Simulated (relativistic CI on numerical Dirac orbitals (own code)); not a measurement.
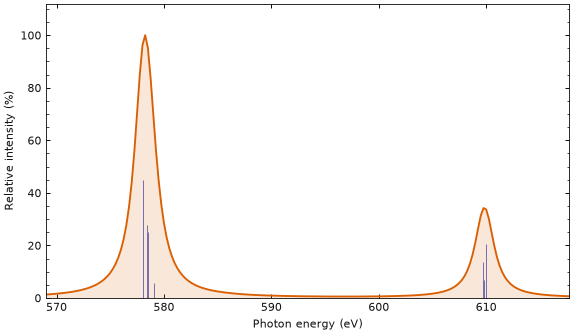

M₂,₃ X-ray absorption of Ag³⁺ (silver, Z = 47), [Kr] 4d⁸, in a field of Oh symmetry with 10Dq = 58,600 cm⁻¹. Sticks are the strongest transitions, on a scale of their own. Multiplet model: relativistic Dirac–Coulomb–Breit theory, one configuration a step, Slater integrals scaled by 0.8, 10 K, Voigt broadening (Lorentzian 2 eV, Gaussian 0.4 eV full widths), computed with a radial Dirac CI code.

What does the spectrum show?

Answer. The main maxima lie at 578.2 eV (100) and 609.8 eV (34), heights in % of the largest; the centroid is at 586.1 eV. The lower edge holds 0.75 of the intensity (branching ratio, edges parted at 598 eV), and the core spin-orbit splitting of the orbitals is 31.5 eV. The ground state has S = 1.00.

Known limits: free-ion energies, so absolute edge positions are off by a few eV from solids.
